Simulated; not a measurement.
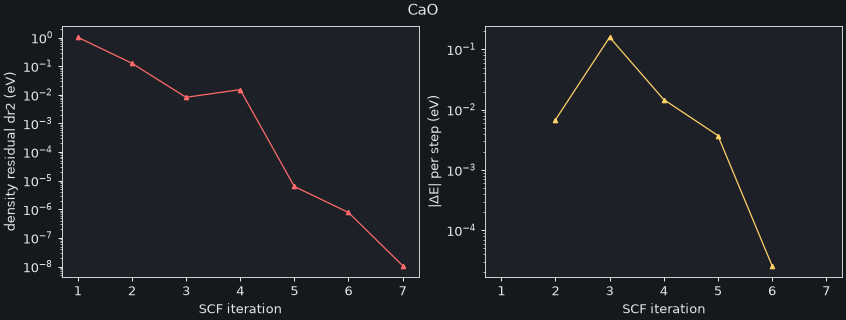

The plot shows the SCF iterations of a calculation: density residual dr2, step-to-step change of the Harris–Foulkes energy. Energy differences below 3 × 10⁻⁶ eV aren't drawn.

CaO (2 atoms in the cell), run with an electronic-structure code.

```
crystal:
  lattice:
    - [0.0, 2.4156214642, 2.4156214642]
    - [2.4156214642, 0.0, 2.4156214642]
    - [2.4156214642, 2.4156214642, 0.0]
  atoms:
    - { symbol: Ca, position: [0.0, 0.0, 0.0] }
    - { symbol: O, position: [0.5, 0.5, 0.5] }
basis:
  ecutwfc: 420
kpoints:
  mp_grid: { grid: [8, 8, 8] }
hamiltonian:
  xc: pbe
  hubbard: { sites: [{ species: Ca, l: p, u_eff: 20.0 }] }
scf:
  occupations: { method: gaussian, width: 0.02 }
  max_iter: 50
output:
  forces: true
  eigenvalues: true
  stress: true
```

Command:
```bash
dft run input.yaml --threads 1 --pin off --max-ram 2560MiB --backend cpu --events-out ev --progress --plain --runs-dir out
```

### How did this run end?

Converged, in 7 iterations. The residual falls almost steadily, with no more than small rises or pauses.

### What is the residual at the start and at the end?

It starts near 1 and ends near 10⁻⁸ eV.

### Is anything amiss with this input?

The input holds a fault (an enormous or negative U). The SCF closed all the same, which doesn't make the results meaningful for the real system.

Timing: the run behind this (2 atoms in its input) took 1.1 s (wall time) on one thread of Arm Neoverse V2, with a peak memory of 0.25 GiB. The host was shared, and the program was a development build.
